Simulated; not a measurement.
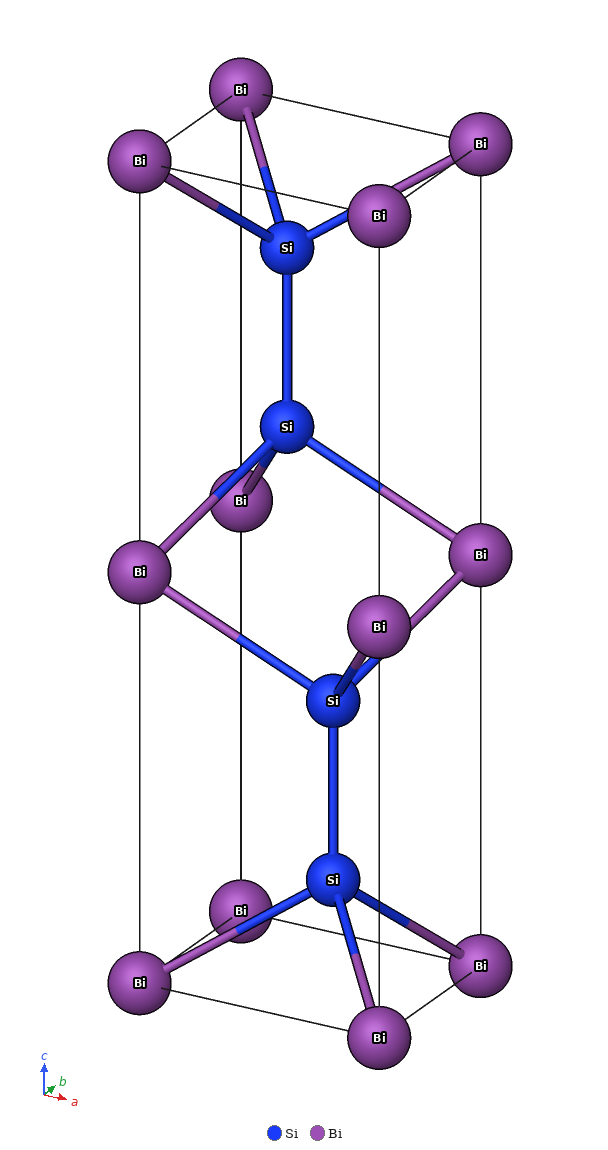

Shown here is a ball-and-stick view of the crystal, taken slightly off an axis. The wireframe shows the conventional unit cell. Cell: a = 4.33 Å, b = 4.33 Å, c = 10.40 Å, α = 90.00°, β = 90.00°, γ = 120.00°.

Its origin is a random cell made by a generator, so it need not be a real form of the compound. Earlier steps of the study, as a rule a relaxation of our own, may have changed the cell and positions, so they can lie some per cent off the listed ones. It went into a calculation with the program.

Summary of the structure:

Answer. Chemical formula Si$_{2}$Bi. The symmetry is that of P6_3/mmc (No. 194), on a primitive hexagonal lattice. With Z = 2, the cell contains 4 Si, 2 Bi. Each Si is bonded to three Bi and one Si in a distorted tetrahedral arrangement (about 2.9 Å to Bi, 2.3 Å to Si). About every Bi there are six Si in a distorted octahedral arrangement at about 2.9 Å. The bonds build a three-dimensional framework.

Theory: DFT PBE, scalar-relativistic, plane waves, PAW. Numerical settings: E_cut = 420 eV, k-point mesh 12×12×4, Gaussian smearing of 0.1 eV, no spin polarisation.

Classify it as metallic or gapped, with the value.

Answer. A metal: bands cross the Fermi level.

What net charge does each kind of atom have (Bader)?

Answer. Si -0.12 e; Bi +0.23 e.

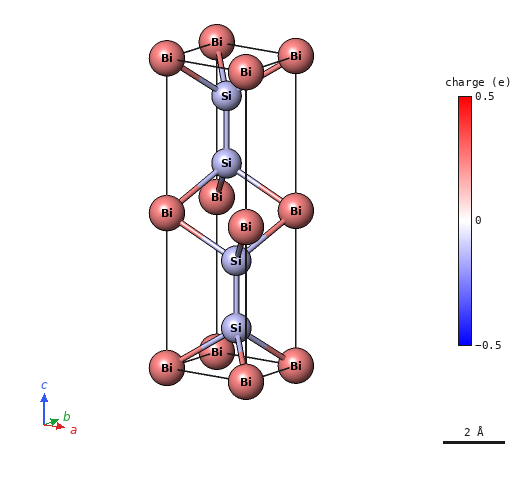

The atoms coloured by those charges. The run's cell of 6 atoms is drawn.

Is the structure relaxed at this level of theory?

Answer. Yes. The largest force is 0.01 eV/Å. The pressure is 0.0 GPa, close to zero.

The PBE single point behind this (6 atoms in its input) took 2.5 min of wall time on one thread of Intel Xeon Platinum 8259CL (Skylake/Cascade Lake), with a peak memory of 0.79 GiB. Launch command: `dft run input.yaml --threads 1 --pin off --max-ram 2560MiB --backend cpu --events-out ev --progress --plain --runs-dir out`. The host was shared, so the time is rough. The program was a development build.
